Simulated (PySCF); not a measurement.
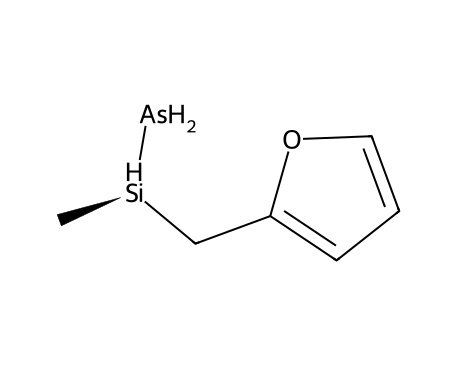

The computed structure is the end point of a GFN2-xTB optimisation. No frequency run is at hand to confirm it as a minimum. Level of theory: PBE0/pcSseg-1, gas phase (PySCF 2.14.0).

Computed properties:

The species is C6H11AsOSi (`C[Si@@H]([AsH2])Cc1ccco1`).
- dipole moment: 1.46 D
- HOMO energy (Kohn–Sham orbital): −6.26 eV
- LUMO energy (Kohn–Sham orbital): 0.22 eV
- HOMO–LUMO gap: 6.47 eV

The geometry is semi-empirical. Around As, Si such bond lengths and angles can be off by a tenth of an ångström or more and by several degrees, and values that hang on the shape move with them.

The PBE0/pcSseg-1 NMR shielding run behind this (20 atoms in its input) needed 2 min of wall time on one thread of Arm Neoverse N1, with a peak memory of 1 GiB. The host was shared with other jobs.
